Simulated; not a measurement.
BN2H4Cl: molecular dynamics (part 1 of 3)

System: BN2H4Cl.
Method: RKS PBE0-D4/6-31G*.

It belongs to a series of runs on one base structure; here: dynamics from the last frame of an earlier run.

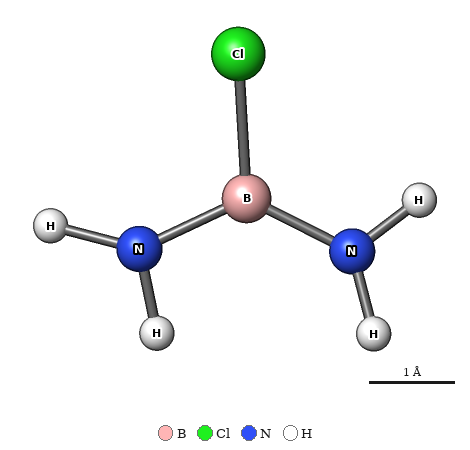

*The structure as given in the input (ball-and-stick view, seen at a tilt).*

Bond lengths as drawn: B–Cl 1.76 Å, B–N 1.40 to 1.41 Å and H–N 1.01 to 1.11 Å.

### Input file
```yaml
crystal:
  periodic: [false, false, false]
  atoms:
    - { symbol: B, position_ang: [-0.015279, -0.052504, -0.088466] }
    - { symbol: Cl, position_ang: [-0.017794, 0.179709, 1.655104] }
    - { symbol: "N", position_ang: [1.260483, 0.127919, -0.649693] }
    - { symbol: H, position_ang: [1.101093, 0.045623, -1.663184] }
    - { symbol: H, position_ang: [2.334652, 0.037847, -0.365079] }
    - { symbol: "N", position_ang: [-1.251327, -0.117086, -0.746202] }
    - { symbol: H, position_ang: [-2.025595, -0.420098, -0.180828] }
    - { symbol: H, position_ang: [-1.507285, 0.064331, -1.712632] }
basis:
  gaussian: { orbitals: "6-31G*" }
hamiltonian:
  xc: pbe0
  dispersion: d4
md:
  timestep: 0.5
  n_steps: 100
  ensemble: nve
  temperature: 2000.0
  initial_velocities: maxwell_boltzmann
  seed: 467747
```

Machine: 1 thread of Arm Neoverse V2, 24 GiB of memory available, shared host.

Run as:
```bash
dft run input.yaml --threads 1 --pin off --max-ram 2048MiB --backend cpu --events-out ev --progress --plain --runs-dir out
```

### What the program printed
```
Engine: dft, aarch64-unknown-linux-gnu
Functional definition: PBE0
  parameter a = 0.25
  parameter kappa = 0.804
  parameter beta = 0.06672455060314922
  exchange = (1 - a)*pbe_x(kappa = kappa, mu = beta*pi^2/3) + a*exact_x
  correlation = pbe_c(beta = beta)
814 factors; integrals over basis functions are off by at most 4.6e-4 eV
mean field evaluation 1: about -16230.6743 eV, gradient 6.1e1 eV
mean field evaluation 2: about -16226.5117 eV, gradient 7.4e1 eV
mean field evaluation 4: about -16237.7993 eV, gradient 1.9e0 eV
mean field evaluation 8: about -16237.8229 eV, gradient 4.6e-2 eV
mean field -16237.82292612 eV, -596.7289861432 hartree, gradient 6.7e-5 eV, S^2 0.000000; 0 other end points of the search recorded, 0 dependent functions left out
the calculation of the forces begins
reference -16237.82294472 eV, -596.7289868266 hartree; 20, 20 occupied and 52, 52 virtual orbitals, 814 factors
md step     0: t =     0.00 fs  T =  2000.0 K  F+E_penalty+E_count = -16237.94043655 eV  E_kin = 1.551120 eV  conserved = -16236.38931657 eV  (24 SCF iters)
these checks for a lower state are left out or cut short: starts, cluster_reference, orbital_swaps, neighbouring_geometries, increment
814 factors; integrals over basis functions are off by at most 4.2e-4 eV
mean field evaluation 16: about -16237.9396 eV, gradient 1.8e-2 eV
mean field -16237.95556500 eV, -596.7338605322 hartree, gradient 9.3e-6 eV, S^2 0.000000; 0 other end points of the search recorded, 0 dependent functions left out
the calculation of the forces begins
reference -16237.95558363 eV, -596.7338612168 hartree; 20, 20 occupied and 52, 52 virtual orbitals, 814 factors
md step     1: t =     0.50 fs  T =  2169.0 K  F+E_penalty+E_count = -16238.07317830 eV  E_kin = 1.682223 eV  conserved = -16236.39095568 eV  (28 SCF iters, 3 dispersion substeps)
[... from here on the SCF iterations and repeated set-up lines of each step are left out, up to the last step ...]
md step     2: t =     1.00 fs  T =  2273.3 K  F+E_penalty+E_count = -16238.15483196 eV  E_kin = 1.763078 eV  conserved = -16236.39175359 eV  (28 SCF iters, 3 dispersion substeps)
md step     3: t =     1.50 fs  T =  2296.8 K  F+E_penalty+E_count = -16238.17272907 eV  E_kin = 1.781297 eV  conserved = -16236.39143188 eV  (29 SCF iters, 3 dispersion substeps)
md step     4: t =     2.00 fs  T =  2246.7 K  F+E_penalty+E_count = -16238.13210952 eV  E_kin = 1.742432 eV  conserved = -16236.38967771 eV  (29 SCF iters, 3 dispersion substeps)
md step     5: t =     2.50 fs  T =  2157.8 K  F+E_penalty+E_count = -16238.06008851 eV  E_kin = 1.673507 eV  conserved = -16236.38658110 eV  (29 SCF iters, 3 dispersion substeps)
md step     6: t =     3.00 fs  T =  2086.8 K  F+E_penalty+E_count = -16238.00222212 eV  E_kin = 1.618407 eV  conserved = -16236.38381560 eV  (29 SCF iters, 3 dispersion substeps)
md step     7: t =     3.50 fs  T =  2079.9 K  F+E_penalty+E_count = -16237.99726791 eV  E_kin = 1.613120 eV  conserved = -16236.38414811 eV  (29 SCF iters, 3 dispersion substeps)
md step     8: t =     4.00 fs  T =  2130.5 K  F+E_penalty+E_count = -16238.04013120 eV  E_kin = 1.652309 eV  conserved = -16236.38782174 eV  (29 SCF iters, 3 dispersion substeps)
md step     9: t =     4.50 fs  T =  2176.5 K  F+E_penalty+E_count = -16238.07954388 eV  E_kin = 1.687970 eV  conserved = -16236.39157371 eV  (28 SCF iters, 3 dispersion substeps)
md step    10: t =     5.00 fs  T =  2152.4 K  F+E_penalty+E_count = -16238.06199646 eV  E_kin = 1.669343 eV  conserved = -16236.39265310 eV  (29 SCF iters, 3 dispersion substeps)
md step    11: t =     5.50 fs  T =  2037.2 K  F+E_penalty+E_count = -16237.97106539 eV  E_kin = 1.579977 eV  conserved = -16236.39108847 eV  (29 SCF iters, 3 dispersion substeps)
md step    12: t =     6.00 fs  T =  1858.3 K  F+E_penalty+E_count = -16237.82954299 eV  E_kin = 1.441228 eV  conserved = -16236.38831503 eV  (29 SCF iters, 3 dispersion substeps)
md step    13: t =     6.50 fs  T =  1668.4 K  F+E_penalty+E_count = -16237.67959754 eV  E_kin = 1.293927 eV  conserved = -16236.38567030 eV  (29 SCF iters, 3 dispersion substeps)
md step    14: t =     7.00 fs  T =  1519.3 K  F+E_penalty+E_count = -16237.56229120 eV  E_kin = 1.178278 eV  conserved = -16236.38401278 eV  (29 SCF iters, 3 dispersion substeps)
md step    15: t =     7.50 fs  T =  1444.2 K  F+E_penalty+E_count = -16237.50378360 eV  E_kin = 1.120087 eV  conserved = -16236.38369682 eV  (29 SCF iters, 3 dispersion substeps)
md step    16: t =     8.00 fs  T =  1450.4 K  F+E_penalty+E_count = -16237.50942994 eV  E_kin = 1.124872 eV  conserved = -16236.38455782 eV  (25 SCF iters, 3 dispersion substeps)
md step    17: t =     8.50 fs  T =  1521.3 K  F+E_penalty+E_count = -16237.56593348 eV  E_kin = 1.179846 eV  conserved = -16236.38608796 eV  (29 SCF iters, 3 dispersion substeps)
md step    18: t =     9.00 fs  T =  1626.1 K  F+E_penalty+E_count = -16237.64888613 eV  E_kin = 1.261104 eV  conserved = -16236.38778185 eV  (29 SCF iters, 3 dispersion substeps)
md step    19: t =     9.50 fs  T =  1729.5 K  F+E_penalty+E_count = -16237.73069558 eV  E_kin = 1.341339 eV  conserved = -16236.38935649 eV  (29 SCF iters, 3 dispersion substeps)
md step    20: t =    10.00 fs  T =  1798.5 K  F+E_penalty+E_count = -16237.78555915 eV  E_kin = 1.394840 eV  conserved = -16236.39071953 eV  (29 SCF iters, 3 dispersion substeps)
md step    21: t =    10.50 fs  T =  1805.1 K  F+E_penalty+E_count = -16237.79176437 eV  E_kin = 1.399996 eV  conserved = -16236.39176854 eV  (29 SCF iters, 3 dispersion substeps)
md step    22: t =    11.00 fs  T =  1730.6 K  F+E_penalty+E_count = -16237.73427465 eV  E_kin = 1.342187 eV  conserved = -16236.39208741 eV  (29 SCF iters, 3 dispersion substeps)
md step    23: t =    11.50 fs  T =  1574.5 K  F+E_penalty+E_count = -16237.61188446 eV  E_kin = 1.221121 eV  conserved = -16236.39076346 eV  (29 SCF iters, 3 dispersion substeps)
md step    24: t =    12.00 fs  T =  1370.7 K  F+E_penalty+E_count = -16237.45023019 eV  E_kin = 1.063064 eV  conserved = -16236.38716668 eV  (29 SCF iters, 3 dispersion substeps)
md step    25: t =    12.50 fs  T =  1192.3 K  F+E_penalty+E_count = -16237.30760590 eV  E_kin = 0.924662 eV  conserved = -16236.38294421 eV  (26 SCF iters, 3 dispersion substeps)
md step    26: t =    13.00 fs  T =  1115.9 K  F+E_penalty+E_count = -16237.24740982 eV  E_kin = 0.865449 eV  conserved = -16236.38196035 eV  (26 SCF iters, 3 dispersion substeps)
md step    27: t =    13.50 fs  T =  1157.7 K  F+E_penalty+E_count = -16237.28344117 eV  E_kin = 0.897840 eV  conserved = -16236.38560104 eV  (26 SCF iters, 3 dispersion substeps)
md step    28: t =    14.00 fs  T =  1252.4 K  F+E_penalty+E_count = -16237.36170307 eV  E_kin = 0.971291 eV  conserved = -16236.39041230 eV  (26 SCF iters, 3 dispersion substeps)
md step    29: t =    14.50 fs  T =  1309.7 K  F+E_penalty+E_count = -16237.40838957 eV  E_kin = 1.015749 eV  conserved = -16236.39264029 eV  (26 SCF iters, 3 dispersion substeps)
md step    30: t =    15.00 fs  T =  1280.8 K  F+E_penalty+E_count = -16237.38503870 eV  E_kin = 0.993322 eV  conserved = -16236.39171658 eV  (29 SCF iters, 3 dispersion substeps)
md step    31: t =    15.50 fs  T =  1175.3 K  F+E_penalty+E_count = -16237.30059738 eV  E_kin = 0.911493 eV  conserved = -16236.38910439 eV  (28 SCF iters, 3 dispersion substeps)
md step    32: t =    16.00 fs  T =  1038.3 K  F+E_penalty+E_count = -16237.19169664 eV  E_kin = 0.805263 eV  conserved = -16236.38643377 eV  (28 SCF iters, 3 dispersion substeps)
md step    33: t =    16.50 fs  T =   919.5 K  F+E_penalty+E_count = -16237.09785667 eV  E_kin = 0.713090 eV  conserved = -16236.38476627 eV  (29 SCF iters, 3 dispersion substeps)
md step    34: t =    17.00 fs  T =   851.2 K  F+E_penalty+E_count = -16237.04455029 eV  E_kin = 0.660137 eV  conserved = -16236.38441330 eV  (26 SCF iters, 3 dispersion substeps)
md step    35: t =    17.50 fs  T =   841.6 K  F+E_penalty+E_count = -16237.03776030 eV  E_kin = 0.652734 eV  conserved = -16236.38502653 eV  (29 SCF iters, 3 dispersion substeps)
md step    36: t =    18.00 fs  T =   880.3 K  F+E_penalty+E_count = -16237.06868512 eV  E_kin = 0.682696 eV  conserved = -16236.38598881 eV  (29 SCF iters, 3 dispersion substeps)
md step    37: t =    18.50 fs  T =   949.0 K  F+E_penalty+E_count = -16237.12286264 eV  E_kin = 0.736039 eV  conserved = -16236.38682335 eV  (29 SCF iters, 3 dispersion substeps)
md step    38: t =    19.00 fs  T =  1031.8 K  F+E_penalty+E_count = -16237.18759781 eV  E_kin = 0.800252 eV  conserved = -16236.38734560 eV  (28 SCF iters, 3 dispersion substeps)
md step    39: t =    19.50 fs  T =  1118.4 K  F+E_penalty+E_count = -16237.25502916 eV  E_kin = 0.867379 eV  conserved = -16236.38764988 eV  (29 SCF iters, 3 dispersion substeps)
md step    40: t =    20.00 fs  T =  1202.6 K  F+E_penalty+E_count = -16237.32076633 eV  E_kin = 0.932688 eV  conserved = -16236.38807839 eV  (28 SCF iters, 3 dispersion substeps)
md step    41: t =    20.50 fs  T =  1276.2 K  F+E_penalty+E_count = -16237.37882207 eV  E_kin = 0.989791 eV  conserved = -16236.38903066 eV  (28 SCF iters, 3 dispersion substeps)
md step    42: t =    21.00 fs  T =  1322.7 K  F+E_penalty+E_count = -16237.41623251 eV  E_kin = 1.025861 eV  conserved = -16236.39037191 eV  (28 SCF iters, 3 dispersion substeps)
md step    43: t =    21.50 fs  T =  1321.9 K  F+E_penalty+E_count = -16237.41603065 eV  E_kin = 1.025193 eV  conserved = -16236.39083738 eV  (28 SCF iters, 3 dispersion substeps)
md step    44: t =    22.00 fs  T =  1272.4 K  F+E_penalty+E_count = -16237.37564959 eV  E_kin = 0.986813 eV  conserved = -16236.38883647 eV  (28 SCF iters, 3 dispersion substeps)
md step    45: t =    22.50 fs  T =  1214.5 K  F+E_penalty+E_count = -16237.32710889 eV  E_kin = 0.941903 eV  conserved = -16236.38520586 eV  (29 SCF iters, 3 dispersion substeps)
md step    46: t =    23.00 fs  T =  1209.8 K  F+E_penalty+E_count = -16237.32217862 eV  E_kin = 0.938282 eV  conserved = -16236.38389621 eV  (29 SCF iters, 3 dispersion substeps)
md step    47: t =    23.50 fs  T =  1278.5 K  F+E_penalty+E_count = -16237.37837695 eV  E_kin = 0.991591 eV  conserved = -16236.38678580 eV  (29 SCF iters, 3 dispersion substeps)
md step    48: t =    24.00 fs  T =  1372.0 K  F+E_penalty+E_count = -16237.45458540 eV  E_kin = 1.064071 eV  conserved = -16236.39051436 eV  (29 SCF iters, 3 dispersion substeps)
md step    49: t =    24.50 fs  T =  1424.0 K  F+E_penalty+E_count = -16237.49585075 eV  E_kin = 1.104359 eV  conserved = -16236.39149176 eV  (29 SCF iters, 3 dispersion substeps)
md step    50: t =    25.00 fs  T =  1411.1 K  F+E_penalty+E_count = -16237.48423715 eV  E_kin = 1.094424 eV  conserved = -16236.38981331 eV  (29 SCF iters, 3 dispersion substeps)
md step    51: t =    25.50 fs  T =  1358.2 K  F+E_penalty+E_count = -16237.44087869 eV  E_kin = 1.053343 eV  conserved = -16236.38753536 eV  (29 SCF iters, 3 dispersion substeps)
md step    52: t =    26.00 fs  T =  1304.7 K  F+E_penalty+E_count = -16237.39796601 eV  E_kin = 1.011835 eV  conserved = -16236.38613138 eV  (29 SCF iters, 3 dispersion substeps)
md step    53: t =    26.50 fs  T =  1277.4 K  F+E_penalty+E_count = -16237.37651569 eV  E_kin = 0.990704 eV  conserved = -16236.38581216 eV  (26 SCF iters, 3 dispersion substeps)
md step    54: t =    27.00 fs  T =  1283.9 K  F+E_penalty+E_count = -16237.38184967 eV  E_kin = 0.995756 eV  conserved = -16236.38609394 eV  (28 SCF iters, 3 dispersion substeps)
md step    55: t =    27.50 fs  T =  1319.6 K  F+E_penalty+E_count = -16237.40987398 eV  E_kin = 1.023394 eV  conserved = -16236.38648010 eV  (29 SCF iters, 3 dispersion substeps)
md step    56: t =    28.00 fs  T =  1376.5 K  F+E_penalty+E_count = -16237.45432926 eV  E_kin = 1.067584 eV  conserved = -16236.38674542 eV  (30 SCF iters, 3 dispersion substeps)
md step    57: t =    28.50 fs  T =  1448.5 K  F+E_penalty+E_count = -16237.51033986 eV  E_kin = 1.123400 eV  conserved = -16236.38693949 eV  (26 SCF iters, 3 dispersion substeps)
md step    58: t =    29.00 fs  T =  1529.8 K  F+E_penalty+E_count = -16237.57379492 eV  E_kin = 1.186440 eV  conserved = -16236.38735494 eV  (29 SCF iters, 3 dispersion substeps)
md step    59: t =    29.50 fs  T =  1610.1 K  F+E_penalty+E_count = -16237.63714397 eV  E_kin = 1.248726 eV  conserved = -16236.38841768 eV  (25 SCF iters, 3 dispersion substeps)
md step    60: t =    30.00 fs  T =  1667.7 K  F+E_penalty+E_count = -16237.68366426 eV  E_kin = 1.293387 eV  conserved = -16236.39027725 eV  (25 SCF iters, 3 dispersion substeps)
md step    61: t =    30.50 fs  T =  1668.8 K  F+E_penalty+E_count = -16237.68643116 eV  E_kin = 1.294274 eV  conserved = -16236.39215701 eV  (25 SCF iters, 3 dispersion substeps)
md step    62: t =    31.00 fs  T =  1584.1 K  F+E_penalty+E_count = -16237.62078338 eV  E_kin = 1.228544 eV  conserved = -16236.39223968 eV  (25 SCF iters, 3 dispersion substeps)
md step    63: t =    31.50 fs  T =  1419.4 K  F+E_penalty+E_count = -16237.49009745 eV  E_kin = 1.100835 eV  conserved = -16236.38926216 eV  (25 SCF iters, 3 dispersion substeps)
md step    64: t =    32.00 fs  T =  1232.2 K  F+E_penalty+E_count = -16237.34079446 eV  E_kin = 0.955642 eV  conserved = -16236.38515266 eV  (26 SCF iters, 3 dispersion substeps)
md step    65: t =    32.50 fs  T =  1094.4 K  F+E_penalty+E_count = -16237.23277540 eV  E_kin = 0.848741 eV  conserved = -16236.38403428 eV  (25 SCF iters, 3 dispersion substeps)
md step    66: t =    33.00 fs  T =  1027.0 K  F+E_penalty+E_count = -16237.18309299 eV  E_kin = 0.796504 eV  conserved = -16236.38658879 eV  (25 SCF iters, 3 dispersion substeps)
md step    67: t =    33.50 fs  T =   989.0 K  F+E_penalty+E_count = -16237.15623225 eV  E_kin = 0.767058 eV  conserved = -16236.38917401 eV  (25 SCF iters, 3 dispersion substeps)
md step    68: t =    34.00 fs  T =   932.9 K  F+E_penalty+E_count = -16237.11275883 eV  E_kin = 0.723491 eV  conserved = -16236.38926767 eV  (25 SCF iters, 3 dispersion substeps)
md step    69: t =    34.50 fs  T =   849.9 K  F+E_penalty+E_count = -16237.04675807 eV  E_kin = 0.659181 eV  conserved = -16236.38757755 eV  (27 SCF iters, 3 dispersion substeps)
md step    70: t =    35.00 fs  T =   765.3 K  F+E_penalty+E_count = -16236.97932245 eV  E_kin = 0.593514 eV  conserved = -16236.38580813 eV  (26 SCF iters, 3 dispersion substeps)
md step    71: t =    35.50 fs  T =   709.3 K  F+E_penalty+E_count = -16236.93498626 eV  E_kin = 0.550142 eV  conserved = -16236.38484472 eV  (26 SCF iters, 3 dispersion substeps)
md step    72: t =    36.00 fs  T =   700.4 K  F+E_penalty+E_count = -16236.92781450 eV  E_kin = 0.543168 eV  conserved = -16236.38464692 eV  (30 SCF iters, 3 dispersion substeps)
md step    73: t =    36.50 fs  T =   742.7 K  F+E_penalty+E_count = -16236.96081822 eV  E_kin = 0.576003 eV  conserved = -16236.38481501 eV  (27 SCF iters, 3 dispersion substeps)
md step    74: t =    37.00 fs  T =   833.3 K  F+E_penalty+E_count = -16237.03128105 eV  E_kin = 0.646254 eV  conserved = -16236.38502697 eV  (29 SCF iters, 3 dispersion substeps)
md step    75: t =    37.50 fs  T =   967.3 K  F+E_penalty+E_count = -16237.13539796 eV  E_kin = 0.750184 eV  conserved = -16236.38521413 eV  (29 SCF iters, 3 dispersion substeps)
md step    76: t =    38.00 fs  T =  1139.4 K  F+E_penalty+E_count = -16237.26927262 eV  E_kin = 0.883671 eV  conserved = -16236.38560201 eV  (29 SCF iters, 3 dispersion substeps)
md step    77: t =    38.50 fs  T =  1339.7 K  F+E_penalty+E_count = -16237.42566268 eV  E_kin = 1.039046 eV  conserved = -16236.38661634 eV  (29 SCF iters, 3 dispersion substeps)
md step    78: t =    39.00 fs  T =  1546.9 K  F+E_penalty+E_count = -16237.58822569 eV  E_kin = 1.199713 eV  conserved = -16236.38851240 eV  (29 SCF iters, 3 dispersion substeps)
md step    79: t =    39.50 fs  T =  1725.3 K  F+E_penalty+E_count = -16237.72889056 eV  E_kin = 1.338084 eV  conserved = -16236.39080698 eV  (29 SCF iters, 3 dispersion substeps)
md step    80: t =    40.00 fs  T =  1836.2 K  F+E_penalty+E_count = -16237.81616292 eV  E_kin = 1.424107 eV  conserved = -16236.39205584 eV  (29 SCF iters, 3 dispersion substeps)
md step    81: t =    40.50 fs  T =  1863.7 K  F+E_penalty+E_count = -16237.83623814 eV  E_kin = 1.445440 eV  conserved = -16236.39079795 eV  (26 SCF iters, 3 dispersion substeps)
md step    82: t =    41.00 fs  T =  1836.4 K  F+E_penalty+E_count = -16237.81191532 eV  E_kin = 1.424250 eV  conserved = -16236.38766528 eV  (26 SCF iters, 3 dispersion substeps)
md step    83: t =    41.50 fs  T =  1811.6 K  F+E_penalty+E_count = -16237.79082820 eV  E_kin = 1.404976 eV  conserved = -16236.38585181 eV  (26 SCF iters, 3 dispersion substeps)
md step    84: t =    42.00 fs  T =  1822.3 K  F+E_penalty+E_count = -16237.80061289 eV  E_kin = 1.413326 eV  conserved = -16236.38728653 eV  (26 SCF iters, 3 dispersion substeps)
md step    85: t =    42.50 fs  T =  1847.8 K  F+E_penalty+E_count = -16237.82290001 eV  E_kin = 1.433077 eV  conserved = -16236.38982329 eV  (26 SCF iters, 3 dispersion substeps)
md step    86: t =    43.00 fs  T =  1845.2 K  F+E_penalty+E_count = -16237.82167859 eV  E_kin = 1.431072 eV  conserved = -16236.39060625 eV  (26 SCF iters, 3 dispersion substeps)
md step    87: t =    43.50 fs  T =  1797.2 K  F+E_penalty+E_count = -16237.78327586 eV  E_kin = 1.393801 eV  conserved = -16236.38947493 eV  (29 SCF iters, 3 dispersion substeps)
md step    88: t =    44.00 fs  T =  1719.2 K  F+E_penalty+E_count = -16237.72127191 eV  E_kin = 1.333331 eV  conserved = -16236.38794110 eV  (28 SCF iters, 3 dispersion substeps)
md step    89: t =    44.50 fs  T =  1636.8 K  F+E_penalty+E_count = -16237.65653931 eV  E_kin = 1.269467 eV  conserved = -16236.38707226 eV  (29 SCF iters, 3 dispersion substeps)
md step    90: t =    45.00 fs  T =  1566.1 K  F+E_penalty+E_count = -16237.60151845 eV  E_kin = 1.214607 eV  conserved = -16236.38691152 eV  (29 SCF iters, 3 dispersion substeps)
md step    91: t =    45.50 fs  T =  1510.7 K  F+E_penalty+E_count = -16237.55864339 eV  E_kin = 1.171627 eV  conserved = -16236.38701649 eV  (29 SCF iters, 3 dispersion substeps)
md step    92: t =    46.00 fs  T =  1469.1 K  F+E_penalty+E_count = -16237.52636198 eV  E_kin = 1.139359 eV  conserved = -16236.38700304 eV  (29 SCF iters, 3 dispersion substeps)
md step    93: t =    46.50 fs  T =  1441.7 K  F+E_penalty+E_count = -16237.50483085 eV  E_kin = 1.118101 eV  conserved = -16236.38673013 eV  (25 SCF iters, 3 dispersion substeps)
md step    94: t =    47.00 fs  T =  1433.5 K  F+E_penalty+E_count = -16237.49806925 eV  E_kin = 1.111736 eV  conserved = -16236.38633292 eV  (29 SCF iters, 3 dispersion substeps)
md step    95: t =    47.50 fs  T =  1451.3 K  F+E_penalty+E_count = -16237.51181234 eV  E_kin = 1.125560 eV  conserved = -16236.38625268 eV  (29 SCF iters, 3 dispersion substeps)
md step    96: t =    48.00 fs  T =  1495.6 K  F+E_penalty+E_count = -16237.54693407 eV  E_kin = 1.159889 eV  conserved = -16236.38704508 eV  (29 SCF iters, 3 dispersion substeps)
md step    97: t =    48.50 fs  T =  1551.2 K  F+E_penalty+E_count = -16237.59178546 eV  E_kin = 1.203038 eV  conserved = -16236.38874723 eV  (26 SCF iters, 3 dispersion substeps)
md step    98: t =    49.00 fs  T =  1589.0 K  F+E_penalty+E_count = -16237.62264422 eV  E_kin = 1.232392 eV  conserved = -16236.39025196 eV  (26 SCF iters, 3 dispersion substeps)
md step    99: t =    49.50 fs  T =  1586.4 K  F+E_penalty+E_count = -16237.62020433 eV  E_kin = 1.230367 eV  conserved = -16236.38983688 eV  (29 SCF iters, 3 dispersion substeps)
these checks for a lower state are left out or cut short: starts, cluster_reference, orbital_swaps, neighbouring_geometries, increment
814 factors; integrals over basis functions are off by at most 3.1e-4 eV
mean field evaluation 736: about -16237.4750 eV, gradient 9.0e-5 eV
mean field -16237.47502665 eV, -596.7162010737 hartree, gradient 9.0e-5 eV, S^2 0.000000; 0 other end points of the search recorded, 0 dependent functions left out
the calculation of the forces begins
reference -16237.47504486 eV, -596.7162017426 hartree; 20, 20 occupied and 52, 52 virtual orbitals, 814 factors
814 factors; integrals over basis functions are off by at most 3.1e-4 eV
mean field -16237.47502665 eV, -596.7162010737 hartree, gradient 9.0e-5 eV, S^2 0.000000; 1 other end points of the search recorded, 0 dependent functions left out
the calculation of the forces begins
reference -16237.47504486 eV, -596.7162017426 hartree; 20, 20 occupied and 52, 52 virtual orbitals, 814 factors
md step   100: t =    50.00 fs  T =  1554.4 K  F+E_penalty+E_count = -16237.59285936 eV  E_kin = 1.205515 eV  conserved = -16236.38734441 eV  (25 SCF iters, 3 dispersion substeps)
```

The PBE0-D4/6-31G* dynamics run behind this (8 atoms in its input) took 4.5 min (wall time) on one thread of Arm Neoverse V2. The machine was shared with other jobs. The program was a development build.
